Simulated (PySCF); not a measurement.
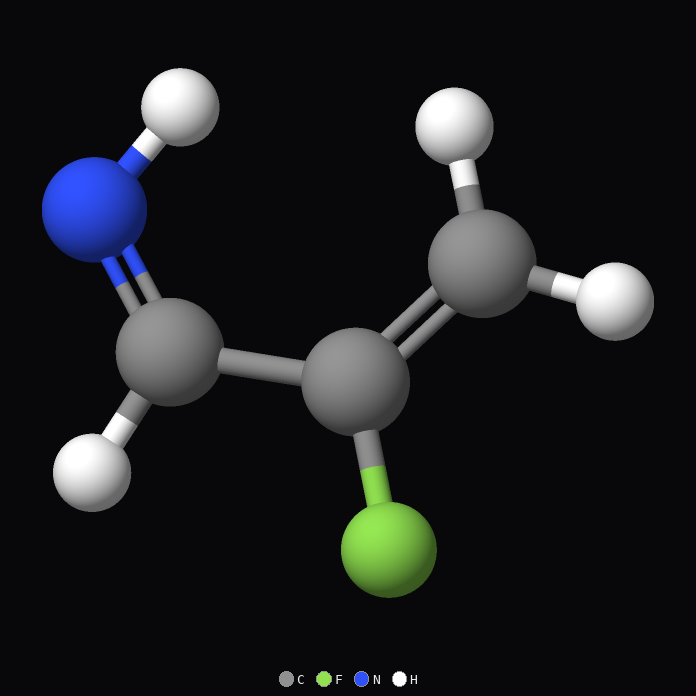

Ball-and-stick drawing of a structure. Multiple sticks mark multiple bonds (one Kekulé form).

The geometry was computed by an optimisation with PBE0-D3(BJ)/def2-SVP. No frequency run is at hand to confirm it as a minimum.

Identify the structure.

It has 9 atoms: 3 carbon, 4 hydrogen, 1 fluorine and 1 nitrogen (C3H4FN). Its SMILES string is `[H]/N=C\C(=C)F`. It has no ring. Among its groups: alkene, imine, C–F bond. The point group is Cs. All atoms lie on one plane. Coordination: 3 C trigonal planar; 1 N bent.

The PBE0-D3(BJ)/def2-SVP geometry optimisation behind this (9 atoms in its input) took 12 s of wall time on one thread (processor not recorded).
